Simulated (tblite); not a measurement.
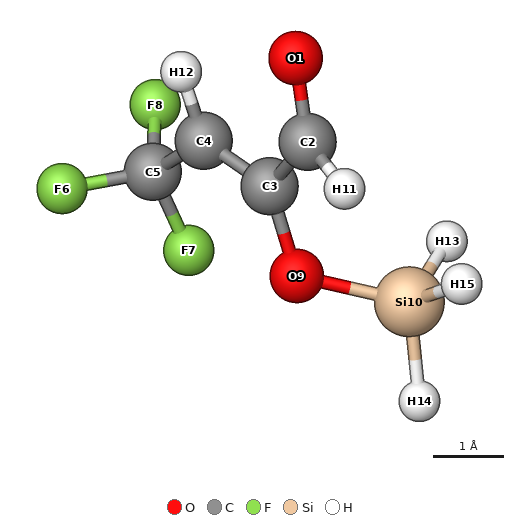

Fig. 1: The structure as given in the input (ball-and-stick view, seen at a tilt; atoms are numbered from 1 in the order of the input).

Geometry relaxation, with input and output: C4H5F3O2Si (part 1 of 3)

C4H5F3O2Si, computed with GFN2-xTB geometry optimisation, gas phase (tblite 0.8.0).

It belongs to a series of runs on one base structure; here: O inserted into a C-Si bond.

## Output
```
step      E/eV     max force
  0    -957.28463    2.853
  1    -957.35677    3.698
  2    -957.44067    0.740
  3    -957.46127    0.548
  4    -957.48685    0.402
  5    -957.49542    0.380
  6    -957.51383    0.354
  7    -957.52682    0.322
  8    -957.53673    0.224
  9    -957.54456    0.218
 10    -957.55198    0.256
 11    -957.55835    0.274
 12    -957.56350    0.217
 13    -957.56715    0.137
 14    -957.56995    0.140
 15    -957.57264    0.133
 16    -957.57514    0.123
 17    -957.57730    0.118
 18    -957.57930    0.126
 19    -957.58112    0.108
 20    -957.58260    0.098
 21    -957.58388    0.089
 22    -957.58524    0.113
 23    -957.58692    0.147
 24    -957.58902    0.152
 25    -957.59151    0.129
 26    -957.59403    0.138
 27    -957.59613    0.110
 28    -957.59750    0.086
 29    -957.59839    0.072
 30    -957.59913    0.064
 31    -957.59982    0.073
 32    -957.60046    0.066
 33    -957.60102    0.061
 34    -957.60152    0.064
 35    -957.60203    0.052
 36    -957.60257    0.060
 37    -957.60312    0.067
 38    -957.60363    0.060
 39    -957.60408    0.061
 40    -957.60451    0.056
 41    -957.60495    0.046
 42    -957.60536    0.060
 43    -957.60570    0.047
 44    -957.60600    0.059
 45    -957.60632    0.049
 46    -957.60667    0.061
 47    -957.60705    0.089
 48    -957.60741    0.051
 49    -957.60773    0.070
 50    -957.60801    0.039
 51    -957.60824    0.050
 52    -957.60840    0.052
 53    -957.60865    0.044
 54    -957.60885    0.027
 55    -957.60898    0.026
 56    -957.60905    0.025
 57    -957.60910    0.022
 58    -957.60918    0.022
 59    -957.60926    0.021
 60    -957.60933    0.023
 61    -957.60940    0.021
 62    -957.60947    0.022
 63    -957.60952    0.016
 64    -957.60956    0.018
 65    -957.60960    0.018
 66    -957.60965    0.019
 67    -957.60971    0.019
 68    -957.60978    0.018
 69    -957.60983    0.019
 70    -957.60987    0.016
 71    -957.60992    0.018
 72    -957.60997    0.018
 73    -957.61000    0.014
 74    -957.61003    0.012
 75    -957.61005    0.015
 76    -957.61008    0.015
 77    -957.61010    0.015
 78    -957.61013    0.017
 79    -957.61016    0.017
 80    -957.61022    0.020
 81    -957.61033    0.026
 82    -957.61049    0.042
 83    -957.61072    0.056
 84    -957.61105    0.061
 85    -957.61157    0.074
 86    -957.61233    0.087
 87    -957.61339    0.120
 88    -957.61442    0.099
 89    -957.58569    0.964
 90    -957.61562    0.075
 91    -957.61629    0.061
 92    -957.60944    0.646
 93    -957.61814    0.047
 94    -957.61931    0.032
 95    -957.60446    0.802
 96    -957.62028    0.028
 97    -957.62104    0.035
 98    -957.60475    0.822
 99    -957.62192    0.040
100    -957.62261    0.057
101    -957.60575    0.819
102    -957.62352    0.064
103    -957.62420    0.076
104    -957.61332    0.689
105    -957.62526    0.079
106    -957.62597    0.089
107    -957.62390    0.438
108    -957.62730    0.096
109    -957.62791    0.108
110    -957.62852    0.280
111    -957.62956    0.130
112    -957.63028    0.099
113    -957.63313    0.108
114    -957.63470    0.155
115    -957.63678    0.063
116    -957.63268    0.420
117    -957.63772    0.058
118    -957.63835    0.055
119    -957.62669    0.680
120    -957.63952    0.056
121    -957.64022    0.049
122    -957.63936    0.373
123    -957.64168    0.037
124    -957.64210    0.062
125    -957.64260    0.123
126    -957.64287    0.093
127    -957.64330    0.021
128    -957.64349    0.029
129    -957.64375    0.053
130    -957.64398    0.060
131    -957.64424    0.036
132    -957.64435    0.037
133    -957.64450    0.022
134    -957.64460    0.028
135    -957.64468    0.012
136    -957.64471    0.023
137    -957.64474    0.011
138    -957.64476    0.011
139    -957.64478    0.013
140    -957.64480    0.011
141    -957.64482    0.009
```

## Trajectory as extended XYZ (Å, eV, eV/Å), 32 of the 142 frames kept, from step=0 to step=141
```
15
Properties=species:S:1:pos:R:3:forces:R:3 step=0 energy=-957.28463
O    -0.3390   -2.8730    0.1745   -1.3620   2.5020   0.1510
C    -0.9192   -1.7822    0.2439    1.4960  -1.9560  -0.0570
C    -0.1791   -0.4878    0.4140   -1.2890   1.2080   0.0470
C     1.0885   -0.5365    0.8114    0.5760  -0.9280   0.1760
C     1.9963    0.5898    1.1091    0.1790   0.8980  -0.4140
F     2.2905    0.6612    2.4198    0.0270   0.1020  -0.2780
F     1.5045    1.8037    0.7370    0.4580  -0.6460   0.3190
F     3.1805    0.4457    0.4477   -0.5190   0.1250   0.3960
O    -0.8563    0.7137    0.2824    0.3230  -1.5940  -0.5940
Si   -1.6527    1.0970   -1.1344   -0.1880   0.2950  -0.3020
H    -2.0166   -1.7105    0.2249    0.1210   0.0800  -0.0440
H     1.5607   -1.5136    0.9663   -0.2460   0.3420  -0.1210
H    -0.6874    1.0745   -2.2532   -0.1290  -0.0620   0.3000
H    -2.2701    2.4359   -1.0254    0.3680  -0.4770   0.3540
H    -2.7049    0.0901   -1.3825    0.1860   0.1100   0.0660
15
Properties=species:S:1:pos:R:3:forces:R:3 step=5 energy=-957.49542
O    -0.3546   -2.8334    0.1761    0.0820  -0.1320   0.0030
C    -0.9058   -1.7732    0.2544   -0.0410  -0.1110   0.0670
C    -0.1942   -0.4762    0.4341   -0.0720   0.0450  -0.1200
C     1.0877   -0.5464    0.8127    0.0820   0.0020   0.0710
C     1.9925    0.5968    1.0962    0.0940   0.1350   0.0630
F     2.2947    0.6746    2.4076   -0.0120   0.0080   0.0590
F     1.5216    1.7951    0.7482   -0.0740   0.0700  -0.0470
F     3.1691    0.4561    0.4622    0.0830  -0.0280  -0.0690
O    -0.8700    0.6496    0.2173    0.0130   0.0460   0.0450
Si   -1.6646    1.0968   -1.1591   -0.0380  -0.1050  -0.1380
H    -2.0028   -1.6960    0.2194   -0.0940   0.1660  -0.0350
H     1.5474   -1.5120    0.9604   -0.0680  -0.0270   0.0160
H    -0.6910    1.0693   -2.2351    0.1270  -0.0170  -0.1520
H    -2.2384    2.4103   -0.9769    0.1080   0.0640   0.3590
H    -2.6961    0.0967   -1.3818   -0.1890  -0.1160  -0.1240
15
Properties=species:S:1:pos:R:3:forces:R:3 step=9 energy=-957.54456
O    -0.3550   -2.8399    0.1828   -0.1960   0.0130   0.0940
C    -0.9072   -1.7795    0.2696    0.0700   0.0470  -0.1530
C    -0.1932   -0.4775    0.4279    0.0220   0.0100  -0.0420
C     1.0877   -0.5358    0.8231   -0.0280  -0.0020  -0.0420
C     2.0013    0.6121    1.0983   -0.0720  -0.0700   0.0100
F     2.2984    0.6917    2.4121    0.0230   0.0410  -0.0630
F     1.5192    1.8070    0.7441    0.0410  -0.0460  -0.0130
F     3.1780    0.4627    0.4594   -0.0690   0.0460   0.0410
O    -0.8836    0.6284    0.1763    0.0590   0.0470   0.0440
Si   -1.6809    1.0746   -1.2033    0.0640  -0.0400   0.1050
H    -2.0057   -1.6523    0.2092    0.1020  -0.1210   0.0300
H     1.5230   -1.5160    0.9645    0.0270   0.1010   0.0860
H    -0.6681    1.0610   -2.2609   -0.1570  -0.0040  -0.0270
H    -2.1814    2.3943   -0.8480    0.0830  -0.1480   0.0770
H    -2.7370    0.0771   -1.4194    0.0300   0.1270  -0.1480
15
Properties=species:S:1:pos:R:3:forces:R:3 step=14 energy=-957.56995
O    -0.3853   -2.8522    0.2073    0.1080  -0.0890   0.0060
C    -0.9042   -1.7752    0.2519   -0.0830  -0.0110   0.0870
C    -0.1860   -0.4788    0.4094    0.0610  -0.0980   0.0220
C     1.0870   -0.5322    0.8234    0.0500   0.0140   0.0400
C     1.9956    0.6170    1.1004    0.0050   0.0160  -0.0580
F     2.3023    0.7078    2.4080   -0.0310   0.0120   0.0350
F     1.5182    1.8092    0.7357   -0.0370   0.0180  -0.0050
F     3.1720    0.4701    0.4612    0.0050  -0.0160  -0.0230
O    -0.8724    0.6273    0.1689    0.0400  -0.0290  -0.0060
Si   -1.6761    1.0571   -1.2028   -0.0110   0.1110   0.0300
H    -1.9979   -1.6512    0.2049   -0.0960   0.0510  -0.0620
H     1.5241   -1.5028    0.9916    0.0710  -0.0430   0.0470
H    -0.6986    1.0552   -2.2847   -0.0300   0.0030  -0.0730
H    -2.1349    2.3557   -0.7606   -0.0380   0.0510   0.0120
H    -2.7485    0.1010   -1.4788   -0.0130   0.0100  -0.0520
15
Properties=species:S:1:pos:R:3:forces:R:3 step=18 energy=-957.57930
O    -0.3878   -2.8626    0.2236   -0.1100  -0.0060   0.0420
C    -0.9121   -1.7860    0.2615    0.0800  -0.0420  -0.0250
C    -0.1755   -0.4974    0.4090   -0.0450   0.0250   0.0550
C     1.0963   -0.5388    0.8311   -0.0190  -0.0600   0.0020
C     1.9940    0.6232    1.0951   -0.0150  -0.0400   0.0280
F     2.2958    0.7194    2.4064   -0.0020   0.0240  -0.0450
F     1.5099    1.8131    0.7298    0.0050  -0.0580  -0.0230
F     3.1702    0.4719    0.4568   -0.0080   0.0520   0.0060
O    -0.8553    0.6119    0.1578    0.0100  -0.0170  -0.0500
Si   -1.6736    1.0674   -1.1968    0.0010  -0.0100  -0.0420
H    -2.0087   -1.6438    0.1877    0.1180  -0.0420  -0.0120
H     1.5444   -1.5033    1.0177    0.0230   0.0200   0.0320
H    -0.7279    1.0552   -2.3085    0.0120   0.0580  -0.0180
H    -2.1253    2.3539   -0.7187   -0.0350   0.0740   0.0080
H    -2.7486    0.1240   -1.5170   -0.0140   0.0230   0.0410
15
Properties=species:S:1:pos:R:3:forces:R:3 step=23 energy=-957.58692
O    -0.4071   -2.8886    0.2516    0.0880  -0.0240   0.0520
C    -0.9051   -1.8006    0.2661   -0.0470   0.0110   0.0060
C    -0.1703   -0.5113    0.4165    0.0870  -0.0700  -0.0960
C     1.1019   -0.5533    0.8417    0.0180   0.0620   0.0120
C     1.9904    0.6199    1.0931   -0.0090   0.0000  -0.0360
F     2.2910    0.7334    2.4012    0.0150   0.0220   0.0120
F     1.4952    1.8003    0.7137   -0.0370  -0.0110  -0.0100
F     3.1684    0.4838    0.4537   -0.0090  -0.0170   0.0150
O    -0.8410    0.5965    0.1347    0.0190  -0.0330   0.0140
Si   -1.6733    1.0838   -1.2011    0.0130   0.0370   0.0410
H    -1.9929   -1.6493    0.1661   -0.0740   0.0190  -0.0350
H     1.5666   -1.5055    1.0500   -0.0720  -0.0040   0.0110
H    -0.7474    1.0806   -2.3292    0.0330   0.0770  -0.0010
H    -2.1281    2.3669   -0.6964    0.0350  -0.0540  -0.0300
H    -2.7526    0.1513   -1.5261   -0.0610  -0.0150   0.0430
15
Properties=species:S:1:pos:R:3:forces:R:3 step=27 energy=-957.59613
O    -0.4196   -2.9230    0.3138    0.0060   0.0990   0.0480
C    -0.8991   -1.8263    0.2688    0.0290  -0.0160  -0.0360
C    -0.1476   -0.5408    0.3918   -0.0640  -0.0010   0.0220
C     1.1113   -0.5637    0.8586   -0.0300  -0.0790  -0.0600
C     1.9863    0.6225    1.0888   -0.0350  -0.0240   0.0070
F     2.2908    0.7628    2.3954   -0.0370   0.0540  -0.0660
F     1.4605    1.7813    0.6836    0.0630   0.0260   0.0500
F     3.1668    0.4962    0.4524   -0.0300  -0.0060  -0.0070
O    -0.8196    0.5614    0.0935    0.0680  -0.0020  -0.0100
Si   -1.6706    1.0994   -1.2079    0.0240  -0.0830   0.0220
H    -1.9822   -1.6516    0.1249    0.0330  -0.0440  -0.0160
H     1.5677   -1.5112    1.1004   -0.0240  -0.0050   0.0110
H    -0.7635    1.1468   -2.3510   -0.0010   0.0310   0.0140
H    -2.1092    2.3632   -0.6571    0.0030   0.0600   0.0170
H    -2.7764    0.1910   -1.5204   -0.0050  -0.0100   0.0030
15
Properties=species:S:1:pos:R:3:forces:R:3 step=32 energy=-957.60046
O    -0.4169   -2.9307    0.3555    0.0310  -0.0090   0.0180
C    -0.8946   -1.8369    0.2659   -0.0110   0.0240   0.0360
C    -0.1440   -0.5537    0.3854    0.0370   0.0000  -0.0050
C     1.1131   -0.5782    0.8583   -0.0040   0.0570   0.0340
C     1.9779    0.6200    1.0830    0.0010  -0.0040  -0.0160
F     2.2798    0.7827    2.3856   -0.0140  -0.0430   0.0150
F     1.4534    1.7787    0.6755   -0.0020  -0.0170  -0.0320
F     3.1592    0.4959    0.4471   -0.0080  -0.0200  -0.0070
O    -0.7973    0.5528    0.0727   -0.0070   0.0120   0.0100
Si   -1.6690    1.1028   -1.2059   -0.0170   0.0600   0.0130
H    -1.9734   -1.6672    0.0971   -0.0080  -0.0320  -0.0470
H     1.5655   -1.5206    1.1273   -0.0220   0.0240  -0.0200
H    -0.7737    1.1861   -2.3548    0.0010  -0.0090  -0.0070
H    -2.0992    2.3692   -0.6440    0.0180  -0.0110   0.0120
H    -2.7850    0.2072   -1.5133    0.0030  -0.0320  -0.0050
15
Properties=species:S:1:pos:R:3:forces:R:3 step=36 energy=-957.60257
O    -0.4086   -2.9296    0.3820    0.0010   0.0440   0.0310
C    -0.8915   -1.8391    0.2704    0.0170  -0.0350  -0.0320
C    -0.1427   -0.5535    0.3827   -0.0590   0.0090   0.0030
C     1.1104   -0.5764    0.8632   -0.0280  -0.0250  -0.0210
C     1.9748    0.6197    1.0787    0.0040  -0.0030   0.0170
F     2.2704    0.7824    2.3834    0.0370   0.0040  -0.0140
F     1.4530    1.7772    0.6649    0.0090  -0.0110  -0.0110
F     3.1544    0.4891    0.4418    0.0210  -0.0010   0.0270
O    -0.7898    0.5544    0.0630   -0.0380  -0.0180   0.0080
Si   -1.6729    1.1102   -1.2056    0.0240  -0.0380  -0.0020
H    -1.9679   -1.6835    0.0715    0.0220   0.0030  -0.0180
H     1.5571   -1.5205    1.1342    0.0050   0.0220   0.0020
H    -0.7786    1.2005   -2.3560   -0.0210  -0.0080  -0.0080
H    -2.0866    2.3712   -0.6266   -0.0270   0.0360   0.0150
H    -2.7859    0.2059   -1.5121    0.0320   0.0200   0.0050
15
Properties=species:S:1:pos:R:3:forces:R:3 step=41 energy=-957.60495
O    -0.3958   -2.9289    0.4329   -0.0060  -0.0340   0.0020
C    -0.8853   -1.8489    0.2674   -0.0060   0.0360   0.0270
C    -0.1497   -0.5564    0.3815    0.0450  -0.0090   0.0000
C     1.1030   -0.5789    0.8649    0.0240   0.0250   0.0070
C     1.9715    0.6156    1.0742    0.0130  -0.0030  -0.0060
F     2.2691    0.7867    2.3768   -0.0070   0.0260   0.0030
F     1.4523    1.7690    0.6458    0.0230   0.0120   0.0190
F     3.1543    0.4788    0.4438    0.0050  -0.0190  -0.0050
O    -0.7924    0.5506    0.0566   -0.0240  -0.0100   0.0360
Si   -1.6725    1.1239   -1.2027   -0.0170   0.0260   0.0100
H    -1.9538   -1.7086    0.0253   -0.0010  -0.0070  -0.0380
H     1.5517   -1.5174    1.1493   -0.0200  -0.0170  -0.0150
H    -0.7946    1.2238   -2.3633    0.0140  -0.0030  -0.0120
H    -2.0837    2.3833   -0.6108   -0.0080  -0.0220  -0.0120
H    -2.7785    0.2154   -1.5060   -0.0350  -0.0010  -0.0160
15
Properties=species:S:1:pos:R:3:forces:R:3 step=45 energy=-957.60632
O    -0.3905   -2.9247    0.4444   -0.0280   0.0290   0.0020
C    -0.8829   -1.8467    0.2679    0.0100  -0.0380  -0.0050
C    -0.1530   -0.5506    0.3847   -0.0280   0.0050   0.0170
C     1.1016   -0.5732    0.8625   -0.0130  -0.0090   0.0140
C     1.9766    0.6152    1.0741    0.0060   0.0120   0.0140
F     2.2721    0.7893    2.3768    0.0030  -0.0050   0.0080
F     1.4651    1.7725    0.6466    0.0190   0.0010  -0.0220
F     3.1591    0.4669    0.4460    0.0020   0.0060  -0.0040
O    -0.8092    0.5532    0.0712    0.0220  -0.0040  -0.0190
Si   -1.6756    1.1260   -1.2013    0.0090  -0.0480   0.0080
H    -1.9484   -1.7163    0.0045    0.0290   0.0120  -0.0140
H     1.5423   -1.5184    1.1401    0.0080   0.0090  -0.0170
H    -0.7938    1.2186   -2.3630   -0.0080  -0.0010   0.0400
H    -2.0886    2.3840   -0.6115   -0.0160   0.0050  -0.0100
H    -2.7792    0.2121   -1.5074   -0.0140   0.0270  -0.0130
15
Properties=species:S:1:pos:R:3:forces:R:3 step=50 energy=-957.60801
O    -0.3936   -2.9298    0.4936    0.0000   0.0110   0.0040
C    -0.8757   -1.8568    0.2682    0.0000   0.0180  -0.0050
C    -0.1556   -0.5551    0.3918    0.0230  -0.0060  -0.0090
C     1.0988   -0.5722    0.8710    0.0070   0.0040  -0.0010
C     1.9799    0.6152    1.0728   -0.0100  -0.0080  -0.0120
F     2.2725    0.8032    2.3741    0.0020  -0.0040  -0.0150
F     1.4782    1.7702    0.6271   -0.0120  -0.0050  -0.0020
F     3.1624    0.4546    0.4470    0.0020  -0.0160   0.0210
O    -0.8122    0.5445    0.0684    0.0040   0.0050   0.0040
Si   -1.6803    1.1288   -1.1951   -0.0280   0.0260   0.0100
H    -1.9241   -1.7326   -0.0546   -0.0170   0.0080  -0.0170
H     1.5373   -1.5193    1.1450    0.0270   0.0130   0.0110
H    -0.8056    1.2380   -2.3580    0.0290  -0.0150   0.0130
H    -2.0938    2.3862   -0.6012   -0.0020  -0.0170   0.0000
H    -2.7928    0.2332   -1.5143   -0.0230  -0.0140  -0.0020
15
Properties=species:S:1:pos:R:3:forces:R:3 step=55 energy=-957.60898
O    -0.3960   -2.9243    0.5039   -0.0170   0.0190  -0.0030
C    -0.8750   -1.8527    0.2647    0.0040  -0.0200  -0.0070
C    -0.1566   -0.5513    0.3939   -0.0070  -0.0010  -0.0040
C     1.0984   -0.5691    0.8714    0.0050  -0.0050  -0.0140
C     1.9825    0.6148    1.0720    0.0070   0.0010   0.0040
F     2.2749    0.8047    2.3728   -0.0160   0.0090   0.0130
F     1.4873    1.7705    0.6215    0.0050  -0.0080  -0.0080
F     3.1672    0.4427    0.4535    0.0010   0.0070  -0.0140
O    -0.8179    0.5472    0.0751   -0.0010   0.0050  -0.0020
Si   -1.6890    1.1253   -1.1911    0.0120  -0.0020  -0.0030
H    -1.9182   -1.7311   -0.0787    0.0090   0.0070  -0.0020
H     1.5435   -1.5147    1.1402   -0.0050  -0.0010   0.0090
H    -0.7969    1.2282   -2.3423   -0.0020  -0.0120   0.0070
H    -2.1035    2.3835   -0.6025   -0.0100   0.0020   0.0100
H    -2.8051    0.2342   -1.5188    0.0150   0.0010   0.0140
15
Properties=species:S:1:pos:R:3:forces:R:3 step=59 energy=-957.60926
O    -0.3993   -2.9244    0.5148   -0.0060  -0.0080  -0.0040
C    -0.8740   -1.8543    0.2623    0.0000   0.0120   0.0010
C    -0.1558   -0.5526    0.3919    0.0120  -0.0040   0.0040
C     1.0994   -0.5707    0.8700    0.0000   0.0020   0.0130
C     1.9828    0.6138    1.0709   -0.0090   0.0040  -0.0120
F     2.2702    0.8093    2.3725   -0.0020  -0.0040  -0.0200
F     1.4878    1.7672    0.6148   -0.0020   0.0130  -0.0070
F     3.1678    0.4413    0.4526    0.0050   0.0040   0.0200
O    -0.8161    0.5463    0.0731    0.0090  -0.0040   0.0070
Si   -1.6890    1.1280   -1.1894    0.0000   0.0050   0.0110
H    -1.9129   -1.7330   -0.0926   -0.0020   0.0040  -0.0080
H     1.5439   -1.5143    1.1467   -0.0120  -0.0070  -0.0070
H    -0.7974    1.2299   -2.3399    0.0050  -0.0040  -0.0090
H    -2.1064    2.3840   -0.5968    0.0000  -0.0070   0.0030
H    -2.8053    0.2375   -1.5152    0.0030  -0.0070   0.0070
15
Properties=species:S:1:pos:R:3:forces:R:3 step=64 energy=-957.60956
O    -0.4067   -2.9240    0.5228    0.0060  -0.0090  -0.0010
C    -0.8737   -1.8533    0.2591   -0.0080   0.0040   0.0000
C    -0.1543   -0.5531    0.3923   -0.0070   0.0010   0.0080
C     1.1004   -0.5711    0.8704    0.0020  -0.0010  -0.0080
C     1.9829    0.6148    1.0674    0.0040  -0.0030   0.0080
F     2.2646    0.8141    2.3691   -0.0010   0.0130   0.0130
F     1.4909    1.7673    0.6049    0.0000  -0.0130  -0.0080
F     3.1716    0.4397    0.4574    0.0010   0.0010  -0.0010
O    -0.8140    0.5466    0.0757    0.0010   0.0070   0.0020
Si   -1.6887    1.1286   -1.1851    0.0000  -0.0040  -0.0020
H    -1.9067   -1.7307   -0.1116   -0.0090   0.0070  -0.0070
H     1.5416   -1.5157    1.1487    0.0080   0.0020  -0.0050
H    -0.7953    1.2253   -2.3355   -0.0080   0.0070   0.0010
H    -2.1118    2.3815   -0.5897    0.0100  -0.0030  -0.0020
H    -2.8053    0.2380   -1.5102    0.0020  -0.0070   0.0030
15
Properties=species:S:1:pos:R:3:forces:R:3 step=68 energy=-957.60978
O    -0.4106   -2.9231    0.5160   -0.0090   0.0150  -0.0020
C    -0.8769   -1.8505    0.2576    0.0100   0.0040  -0.0070
C    -0.1555   -0.5513    0.3958    0.0140   0.0000  -0.0020
C     1.1017   -0.5719    0.8681    0.0020   0.0000   0.0160
C     1.9837    0.6147    1.0676   -0.0020  -0.0030   0.0000
F     2.2606    0.8183    2.3701   -0.0110   0.0030  -0.0090
F     1.4918    1.7651    0.5996    0.0020  -0.0020  -0.0010
F     3.1747    0.4405    0.4621   -0.0010  -0.0080   0.0040
O    -0.8122    0.5513    0.0816   -0.0080  -0.0140   0.0040
Si   -1.6873    1.1257   -1.1827   -0.0070   0.0040   0.0080
H    -1.9089   -1.7244   -0.1156    0.0000  -0.0010   0.0050
H     1.5436   -1.5169    1.1438    0.0050   0.0010  -0.0070
H    -0.7943    1.2200   -2.3329   -0.0020   0.0060  -0.0070
H    -2.1133    2.3796   -0.5919    0.0090   0.0000  -0.0020
H    -2.8015    0.2309   -1.5036   -0.0030  -0.0070  -0.0010
```

Time and hardware: the GFN2-xTB geometry optimisation behind this (15 atoms in its input) took 1.7 s of wall time on one thread of Arm Neoverse N1, with a peak memory of 0.18 GiB. The host was shared with other jobs, which can slow a run.
